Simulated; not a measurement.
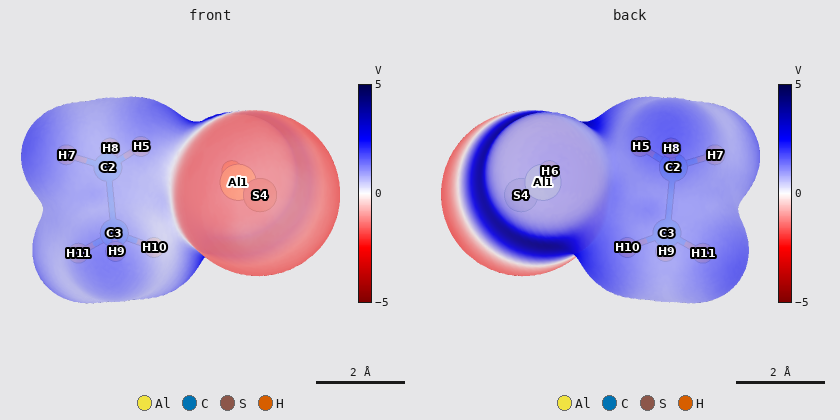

*AlHS···C2H6. The molecular electrostatic potential painted on the density surface at 0.004 e/bohr³, seen from the front and from behind; the colour scale runs from red (negative) to blue (positive).*

The product side of a reaction path; geometry: PBE0-D4/def2-TZVP.

Theory: RKS PBE0-D4/def2-TZVPP.

```tsv
atom	x (Å)	y (Å)	z (Å)
Al	-1.4986	1.3764	0.5838
C	1.1007	-0.0807	0.1145
C	0.0867	-1.0415	-0.4814
S	-1.9311	2.3938	-1.0888
H	0.8230	0.9730	-0.0475
H	-1.3401	0.7219	2.0015
H	2.0718	-0.1881	-0.3734
H	1.2445	-0.2418	1.1849
H	-0.1117	-0.8168	-1.5301
H	-0.8806	-1.0223	0.0423
H	0.4351	-2.0738	-0.4058
```

Which sites attract a positive test charge, and which a negative one?

A positive charge is drawn to the negative regions and a negative charge to the positive ones. The most negative region (about −1.4 V) lies over S4, the most positive (about +4.0 V) over Al1.

The PBE0-D4/def2-TZVPP run behind this (11 atoms in its input) took 4.8 s on 4 threads of Intel Xeon at 2.5 GHz. The command was `dft run in.yaml --threads 4 --pin off --events-out ev --progress --plain --max-ram 9574MiB`. The host was shared, so the time is rough. The program was a development build.
